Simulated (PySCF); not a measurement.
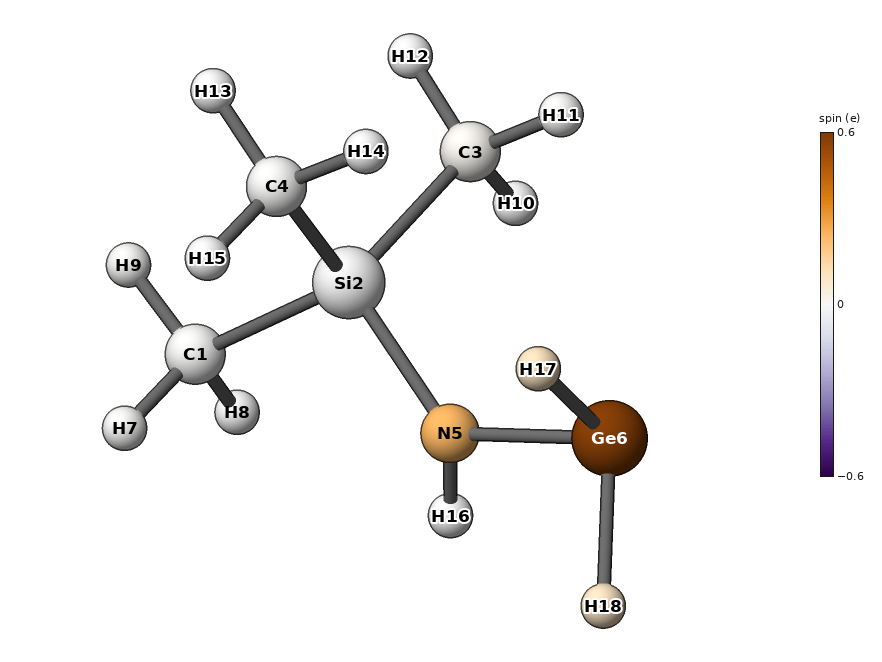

Atoms are coloured by their Mulliken spin populations. State: neutral, doublet. The geometry was computed by an optimisation with GFN2-xTB. No frequency run is at hand to confirm it as a minimum. Method: UKS B3LYP, def2-TZVP-core on Ge, pcH-1 on C H N Si, non-relativistic (PySCF 2.14.0).

> Which atom carries the largest spin population?

Ge6 (0.58 e).

> Which atom has the lowest spin population?

Si2, H16 (−0.01 e).

Give the Mulliken spin populations atom by atom.

```csv
atom,value (e)
C1,0.00
Si2,−0.01
C3,0.01
C4,0.00
N5,0.24
Ge6,0.58
H7,0.00
H8,0.00
H9,0.00
H10,0.00
H11,0.00
H12,0.00
H13,0.00
H14,0.00
H15,0.00
H16,−0.01
H17,0.10
H18,0.09
```

Mulliken values depend strongly on the basis set. The geometry is semi-empirical. Around Ge, Si such bond lengths and angles can be off by a tenth of an ångström or more and by several degrees, and values that hang on the shape move with them.

The PySCF run behind this (18 atoms in its input) needed 4.3 min of wall time on one thread of Arm Neoverse V1, with a peak memory of 1.4 GiB. The host was shared, so the time is rough.
